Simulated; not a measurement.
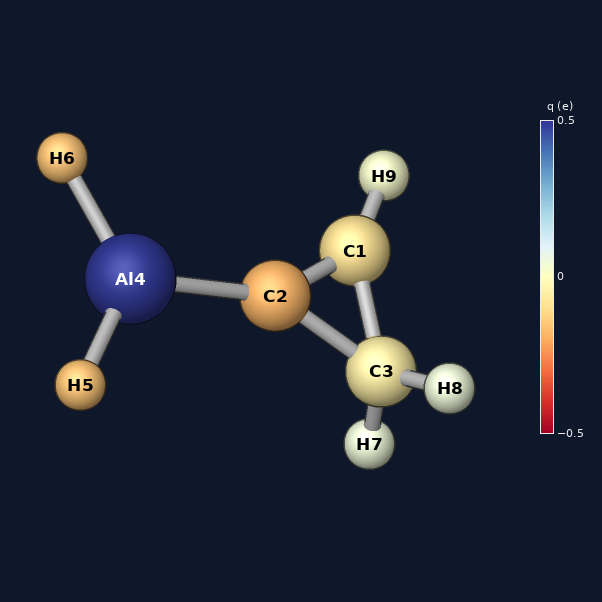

Atoms are coloured by their Mulliken charges. The geometry was computed by an optimisation with PBE-D4/def2-SVP. No frequency run is at hand to confirm it as a minimum. Level of theory: RKS PBE-D4/def2-SVP.

List the Mulliken charges.

| atom | value (e) |
| --- | --- |
| C1 | −0.08 |
| C2 | −0.18 |
| C3 | −0.05 |
| Al4 | 0.49 |
| H5 | −0.15 |
| H6 | −0.15 |
| H7 | 0.05 |
| H8 | 0.05 |
| H9 | 0.03 |

Mulliken values depend strongly on the basis set and can even reverse the polarity of a bond.

Time and hardware: the run behind this (9 atoms in its input) needed 23 s (wall time) on 2 threads of Arm Neoverse V2. The host was shared, and the program was a development build.
